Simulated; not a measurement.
# 69SiO₂–10CaO–10Na₂O–10BaO (mol %) glass: how the network is joined

A 69SiO₂–10CaO–10Na₂O–10BaO (mol %) glass at 2.93 g/cm³. 81 atoms were held at 4000 K as a melt, then quenched to 300 K at 8 K/ps, with the pair potential of Pedone and co-workers (2006); the structure is a snapshot at 300 K.

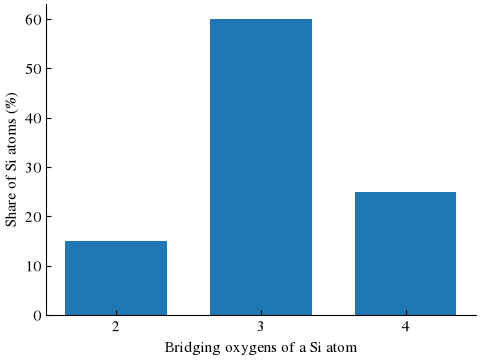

All 20 Si atoms have four oxygen neighbours. Bonds to Ca, Na and Ba aren't counted here. An oxygen bridges where it is bound to two or more Si atoms: 31 of the 49 oxygens do, 18 hang on one such atom. On average a Si atom has 3.10 bridging oxygens. The composition alone fixes this mean: with 49 oxygens for 20 fourfold Si atoms and no oxygen left over, it has to be 8 − 2 × 49/20 = 3.10. The spread about it is the melt's doing. Neighbouring units (each a Si atom with its oxygens) share one corner each, never an edge.

Values given without a source come from calculations.

Run time: 6.8 s on 8 threads of Arm Neoverse V2, shared host (SCF, PBE, Ba3Na6Ca3Si20O49, 81 atoms, k-mesh 1×1×1, cutoff 420 eV).
